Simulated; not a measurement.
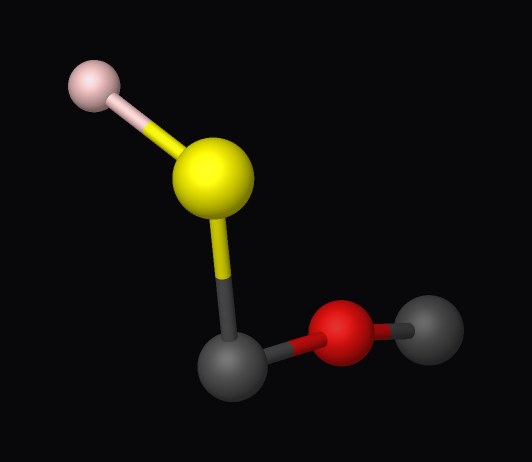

Colours: carbon dark grey, oxygen red, sulfur yellow, hydrogen pink.

The species has charge −1 and is a spin singlet. Computed geometry: PBE0-D4/def2-TZVPD optimisation. No frequency run is at hand to confirm it as a minimum.

Question: Count the atoms of each element.

Answer: C₂HOS⁻, 5 atoms: 2 carbon, 1 hydrogen, 1 oxygen and 1 sulfur.

Question: How many bonds of each kind are drawn?

Answer: 2 C–O, 1 C–S, 1 S–H. Sticks follow a distance rule.

Question: How many atoms are distinct by symmetry?

Answer: 5: 1 C, 1 C, 1 O, 1 S, 1 H.

Question: What is the point group of this geometry?

Answer: C1.

Cost: the PBE0-D4/def2-TZVPD run behind this (5 atoms in its input) took 35 s on 2 threads of Arm Neoverse V1. The host was shared, and the program was a development build.
